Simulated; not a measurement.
# CoSi₂/ZnS/NiSi₂, plane by plane

A film of ZnS between CoSi₂ and NiSi₂, with empty space beyond the electrodes. The atoms were relaxed with PBE.

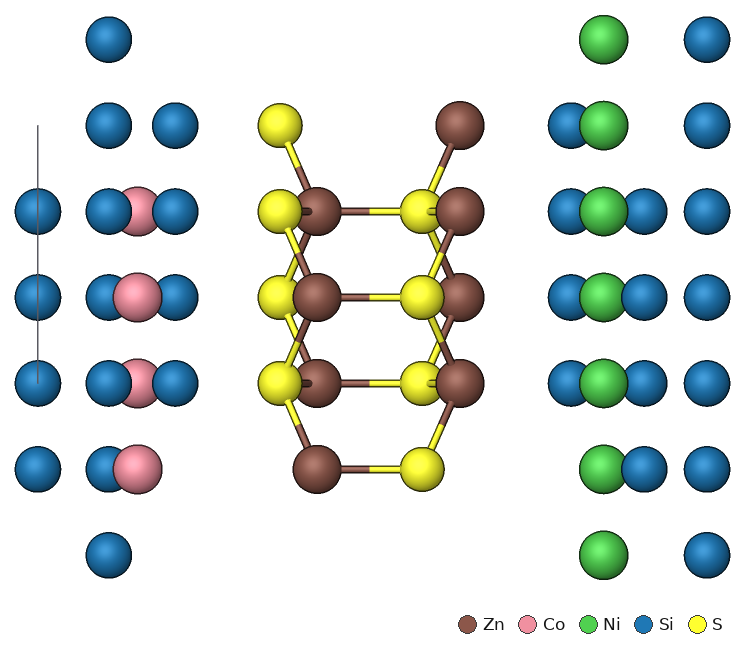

ZnS has the wurtzite structure here. Left to right the picture shows four planes of CoSi₂, four planes that each hold Zn or S, and four planes of NiSi₂. From its first to its last plane the ZnS film measures 4.00 Å. Next to it the electrodes' nearest planes stand 2.33 Å away on the left and 2.47 Å on the right. To share one net in the plane, the materials are stretched (+) or compressed (−) along the interface: CoSi₂ by +0.8 %, ZnS by −0.8 % and NiSi₂ by −0.5 %.

| plane | atoms | distance to the next (Å) |
| --- | --- | --- |
| 1 | 1 Si | 1.58 |
| 2 | 1 Si | 0.64 |
| 3 | 1 Co | 0.84 |
| 4 | 1 Si | 2.33 |
| 5 | 1 S | 0.82 |
| 6 | 1 Zn | 2.33 |
| 7 | 1 S | 0.84 |
| 8 | 1 Zn | 2.47 |
| 9 | 1 Si | 0.73 |
| 10 | 1 Ni | 0.90 |
| 11 | 1 Si | 1.39 |
| 12 | 1 Si |  |

The run (relaxation of atoms, PBE, Zn2CoSi6NiS2, 12 atoms, k-mesh 8×8×1, cutoff 420 eV) took 17 s on 8 threads of Arm Neoverse V1, shared host.
